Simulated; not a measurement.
# WS₂: vibrational heat capacity

A single layer of WS₂ with a hexagonal cell, 3.1 Å from its lowest to its highest nuclei, a = 3.146 Å in the plane. The phonons behind the curve were computed with PBEsol from force constants that density-functional perturbation theory gave on 6 × 6 × 1 wavevectors (a plane-wave cutoff of 420 eV and 12 × 12 × 1 k-points).

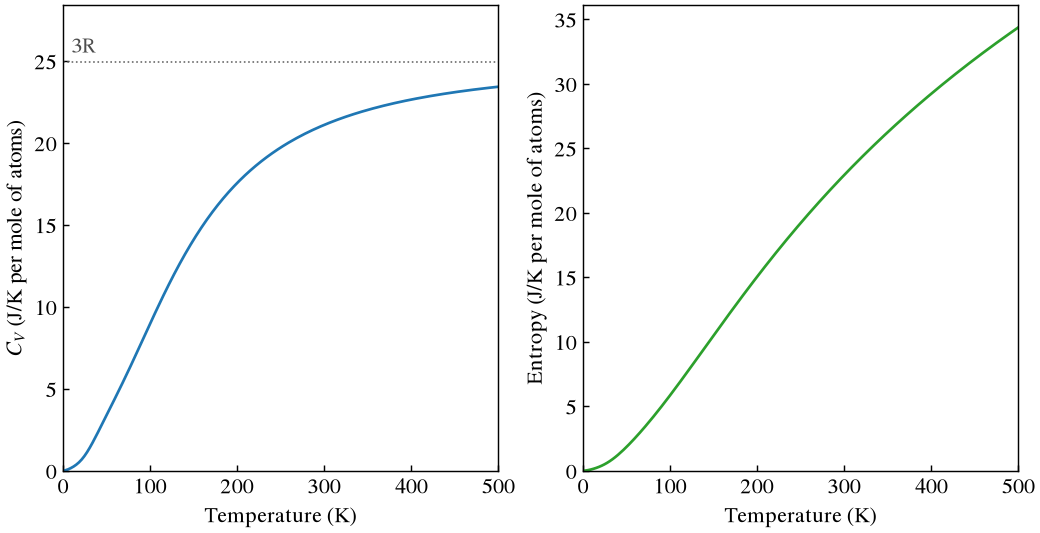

At 300 K the heat capacity is 21.1 J/K per mole of atoms, 85 % of the classical 3R = 24.9. Half of 3R is reached at 133 K and 90 % at 382 K. The highest phonon frequency is 438 cm⁻¹, which corresponds to 630 K: far below that temperature the stiffest modes are hardly excited. The vibrational entropy at 300 K is 23.0 J/K per mole of atoms. All of this is harmonic, at constant volume.

Measured cost: 6.7 min on 4 threads of Arm Neoverse V1, shared host (DFPT phonons, PBEsol, WS2, 3 atoms, k-mesh 12×12×1, cutoff 420 eV, q-mesh 6×6×1).
